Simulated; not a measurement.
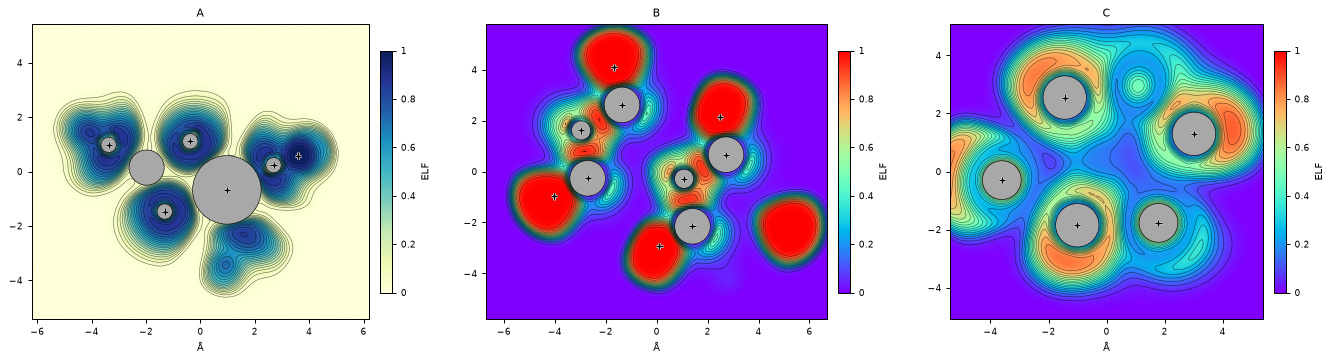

The electron localisation function of 3 systems, each on a plane through atoms (crosses mark nuclei in the plane; grey discs cover the cores).

All numbers below come from RKS PBE0-D4/def2-TZVP.

System 1: As7In7, the plane of atoms In2, As14 and In5. Geometry: PBE-D4/def2-SVP; core potentials replace the inner electrons of In.

```xyz
14

In    1.5144   -1.5891    0.1167
In   -1.1164    2.1618    0.3064
In   -0.2135   -1.6106   -2.5375
In   -2.0302   -0.9962    0.2630
In   -0.4282   -2.6280    3.1160
In    1.2455    1.3300   -1.7425
In    1.8735    2.4001    2.3875
As   -3.1719    1.0509   -1.0613
As   -0.7128   -3.1691   -0.4106
As    1.5826   -0.5348    2.5218
As   -1.3455    0.8021   -2.6997
As    1.1395    3.4254   -0.2579
As    2.4480   -0.9254   -2.3555
As   -0.7850    0.2828    2.3537
```

System 2: H10Hf2O9, the plane of atoms O7, Hf2 and O11. Geometry: PBE-D4/def2-SVP; core potentials replace the inner electrons of Hf.

```yaml
atoms:
  - { symbol: Hf, position_ang: [0.8755, 0.4804, -1.1397] }
  - { symbol: Hf, position_ang: [-0.7653, -0.4843, 1.4887] }
  - { symbol: O, position_ang: [-0.2065, -0.7940, -2.7715] }
  - { symbol: O, position_ang: [2.7617, 0.1514, -1.4796] }
  - { symbol: O, position_ang: [0.3934, 1.9975, -2.3003] }
  - { symbol: O, position_ang: [0.7410, -0.4855, 2.8214] }
  - { symbol: O, position_ang: [0.5933, -1.3648, -0.0535] }
  - { symbol: O, position_ang: [-1.9648, 0.9752, 2.1056] }
  - { symbol: O, position_ang: [-1.2910, 0.1216, -0.5973] }
  - { symbol: O, position_ang: [-1.8010, -2.0703, 1.9272] }
  - { symbol: O, position_ang: [0.7450, 1.2579, 0.7555] }
  - { symbol: H, position_ang: [-1.0110, -0.7590, -2.1738] }
  - { symbol: H, position_ang: [-0.4165, -0.1717, -3.4964] }
  - { symbol: H, position_ang: [3.6809, -0.0205, -1.7150] }
  - { symbol: H, position_ang: [0.1611, 2.8374, -2.7133] }
  - { symbol: H, position_ang: [0.7602, -0.9383, 3.6799] }
  - { symbol: H, position_ang: [1.3501, -1.9010, 0.2391] }
  - { symbol: H, position_ang: [-1.7367, 1.8892, 2.3379] }
  - { symbol: H, position_ang: [-1.8890, 0.8913, -0.5514] }
  - { symbol: H, position_ang: [-2.3997, -2.7823, 2.1777] }
  - { symbol: H, position_ang: [1.4193, 1.1697, 1.4588] }
```

System 3: C6H22Si6 (Si6C6 zinc blende bond rod), the plane of atoms C7, Si1 and H14. Geometry: PBE-D4/def2-SVP.

```xyz
34

Si   -1.6508    0.6014   -2.8599
Si   -1.6148    0.5789    1.6669
Si    0.6046   -1.6461   -2.8628
Si    0.5860   -1.6144    1.6656
Si    0.5787    0.5806   -0.6160
Si    0.6115    0.6110    3.9222
C    -0.5822   -0.5804   -3.8901
C    -0.4659   -0.4684    0.5751
C    -0.5349    1.6376   -1.7307
C    -0.5694    1.6334    2.8448
C     1.6381   -0.5284   -1.7329
C     1.6372   -0.5663    2.8441
H    -2.6140   -0.2005   -2.0202
H    -2.4702    1.4923   -3.7609
H    -2.5113   -0.3286    2.4719
H    -2.5056    1.4543    0.8190
H    -0.1928   -2.6135   -2.0237
H     1.4975   -2.4610   -3.7661
H    -0.3179   -2.5149    2.4701
H     1.4644   -2.5011    0.8165
H     1.4791    1.4830    0.1972
H    -0.1975   -0.2007    4.9022
H     1.5182    1.5202    4.7154
H    -1.2347   -1.2344   -4.5078
H     0.0225    0.0274   -4.5998
H    -1.1161   -1.1205   -0.0533
H    -1.1598    2.3202   -1.1162
H     0.1134    2.2799   -2.3671
H    -1.2369    2.2337    3.4997
H     0.0276    2.3537    2.2437
H     2.3230   -1.1520   -1.1197
H     2.2781    0.1227   -2.3689
H     2.2396   -1.2324    3.4986
H     2.3557    0.0332    2.2432
```

Question: Match each panel to its system.

Answer: Panel A is system 2, H10Hf2O9: the plane holds Hf, O and H. Hf–O (1.94 Å): the ELF peaks at about 0.80 in the valence shell of O, 0.5 Å from its nucleus, and drops to about 0.20 between the two atoms. Panel B is system 3, C6H22Si6: the plane holds Si, C and H. C–Si (1.90 Å): the ELF peaks at about 0.95 between the atoms; localised, covalent bonding. Panel C is system 1, As7In7: the plane holds In and As.

Cost: 3 timed runs behind this (PBE0-D4/def2-TZVP single point; inputs of 14 to 34 atoms) took 6 to 33 s of wall time each, on one NVIDIA H100 GPU, with 2 threads of AMD EPYC 7R13. Launch command: `dft run in.yaml --threads 2 --pin off --events-out ev --progress --plain --max-ram 32768MiB --backend cuda --devices 0, --max-vram 18GiB`. The hosts and some GPUs were shared, so the times are rough. The program was a development build.
